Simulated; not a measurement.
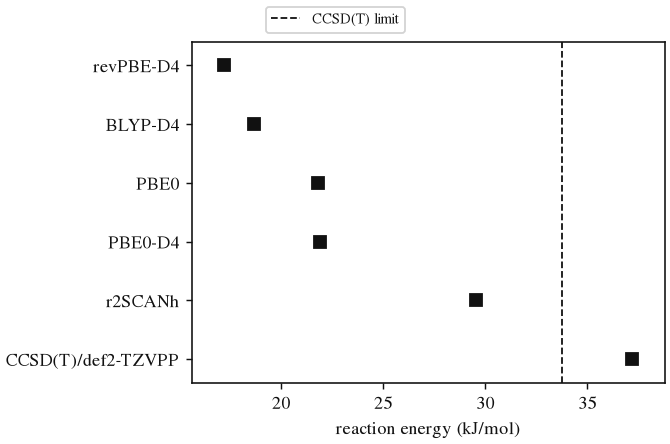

Electronic reaction energy of CH₈Sn₂ ([SnH3][CH2][SnH3]) + CH₃Cl₃Si (C[Si](Cl)(Cl)Cl) → SnSiH₃Cl₃ (Cl[Si](Cl)(Cl)[SnH3]) + C₂H₈Sn (C[CH2][SnH3]) (SMILES in brackets) at several levels (functionals in def2-TZVPP unless a basis is named), isolated molecules at PBE0-D4 triple-zeta geometries, minima by their frequencies, no zero-point or thermal terms. The line is frozen-core CCSD(T) at the basis limit (MP2 extrapolated from triple and quadruple zeta, plus CCSD(T) less MP2 in a smaller set). No dispersion term is added to PBE0 and r2SCANh. The distance of CCSD(T)/def2-TZVPP to the limit includes basis error. Core potentials past Kr.

### What do zero-point energy and temperature add?

Zero-point change 5.6 kJ/mol; at 298.15 K and 1 bar the CCSD(T) limit plus thermal terms gives an enthalpy of reaction of 39.8 and a free energy of 39.7 kJ/mol (harmonic PBE0-D4 modes, ideal gas).

### Give the values.

```csv
level,kJ/mol,less CCSD(T) limit
revPBE-D4,17.2,−16.5
BLYP-D4,18.7,−15.1
PBE0,21.8,−11.9
PBE0-D4,21.9,−11.8
r2SCANh,29.5,−4.2
CCSD(T)/def2-TZVPP,37.2,3.5
CCSD(T) limit,33.7,0.0
```

Note: outer-core shells are correlated without core-valence functions, which makes the correlated values less sure; spin-orbit coupling is left out, and with Sn it can shift these values.
